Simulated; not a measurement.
GeH$_{4}$OS

Input

```
crystal:
  periodic: [false, false, false]
  atoms:
    - {symbol: Ge, position_ang: [-0.645710, 0.235295, 0.863383]}
    - {symbol: S, position_ang: [1.351444, -0.035524, -0.922522]}
    - {symbol: O, position_ang: [-1.820643, -0.561208, 0.030629]}
    - {symbol: H, position_ang: [0.453002, 0.319276, -1.858086]}
    - {symbol: H, position_ang: [-0.512682, 1.777109, 0.894490]}
    - {symbol: H, position_ang: [0.182054, -0.406388, 2.003110]}
    - {symbol: H, position_ang: [0.992635, -1.328459, -1.011005]}
basis:
  gaussian: {orbitals: def2-TZVPP}
hamiltonian: {xc: pbe0, dispersion: d4}
output: {orbitals: {seedname: orbitals}}
```

Command:

```sh
dft run in.yaml --threads 2 --pin off --events-out ev --progress --plain --max-ram 4352MiB
```

The product side of a reaction path; geometry: PBE0-D4/def2-TZVP.

Computed with an electronic-structure code, RKS PBE0-D4/def2-TZVPP.

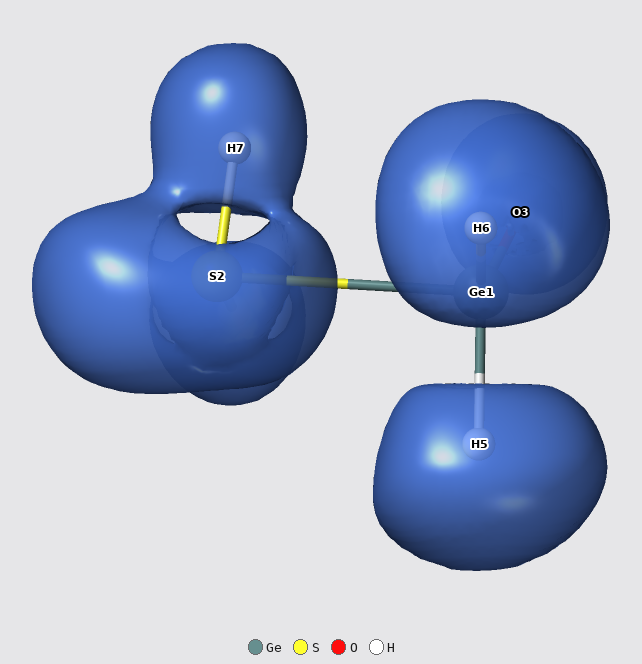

Figure 1. Isosurface of the electron localisation function at 0.75 (blue), seen at a tilt. Core shells and regions of very low density are left out.

### Identify the bonds, lone pairs and shells in this picture.

The ELF exceeds this value in two regions around hydrogen nuclei, one region wrapped around O (its valence shell) and one joined region spread over several atoms (H, S), in which their bonds and any lone pairs are merged.


Ge–O (1.65 Å): the ELF peaks at about 0.75 in the valence shell of O, 0.6 Å from its nucleus, and is about 0.30 at the midpoint. Ge–S (2.69 Å): the ELF peaks at about 0.90 in the valence shell of S, 0.9 Å from its nucleus, and is about 0.60 at the midpoint.

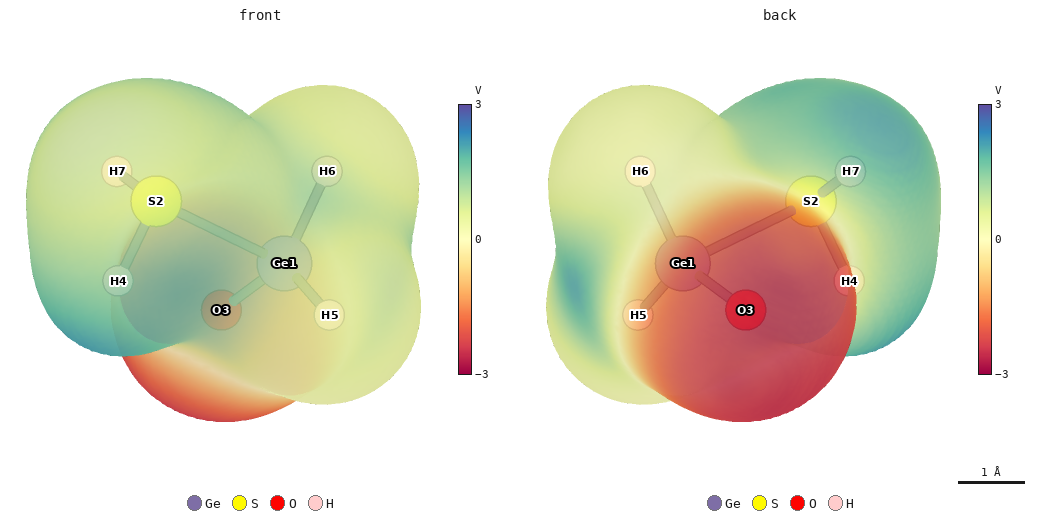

Figure 2. The electrostatic potential painted on the density surface at 0.002 e/bohr³, seen from the front and from behind; red is negative and blue positive.

### Describe the electrostatic potential map.

The most negative region (about −2.6 V) lies over O3, the most positive (about +2.1 V) over Ge1, H4 and H7. O3 is a likely acceptor of a hydrogen bond.

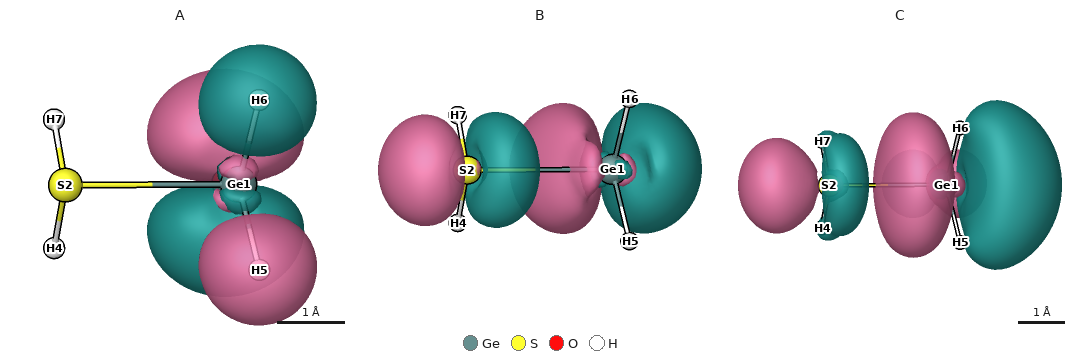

Figure 3. Three frontier orbitals at ±0.08 Å⁻³ᐟ² (teal and pink are the two phases), in no order.

### Order the three orbitals by energy and name them.

B is the HOMO−1 (−7.24 eV). Its weight (Hirshfeld) is mainly on O3 (about 70 %), Ge1 (about 15 %) and S2 (about 15 %); largely a lone pair of O3. A is the HOMO (−6.87 eV). Its weight (Hirshfeld) is mainly on O3 (about 75 %) and Ge1 (about 15 %); largely a lone pair of O3. C is the LUMO (−0.85 eV). It lies mainly on Ge1 (about 55 %), S2 (about 20 %) and O3 (about 10 %).

### What is the HOMO–LUMO gap?

6.02 eV between the orbital energies.

The PBE0-D4/def2-TZVPP run behind this (7 atoms in its input) took 2.1 s of wall time on 2 threads of Intel Xeon Platinum 8375C. The host was shared, so the time is rough. The program was a development build.
